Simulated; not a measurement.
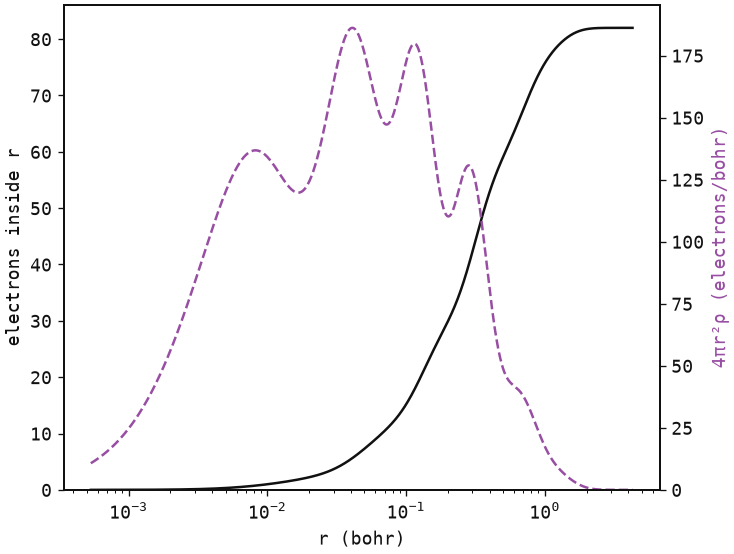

System: Pu¹²⁺ (Z = 94, 82 electrons), configuration [Xe] 4f14 5d10 6s2 6p2 (high spin). Method: scalar-relativistic Kohn-Sham, r2SCAN, spin-polarised, spherical densities, finite nucleus; computed with the in-house radial solver.

The plot shows the number of electrons inside radius r (solid) and the radial density 4πr²ρ (dashed).

What does the plot show?

The count levels off at 82 electrons. Half of them lie within 0.291 bohr, 90 % within 0.906 bohr and 99 % within 1.67 bohr. The radial density has minima at 0.0167, 0.0726 and 0.202 bohr, where the count stands at 1.8, 10.8 and 30.1; these part the shells that the density resolves.

Run time: the run behind this needed 0.35 s of wall time on one thread (processor not recorded).
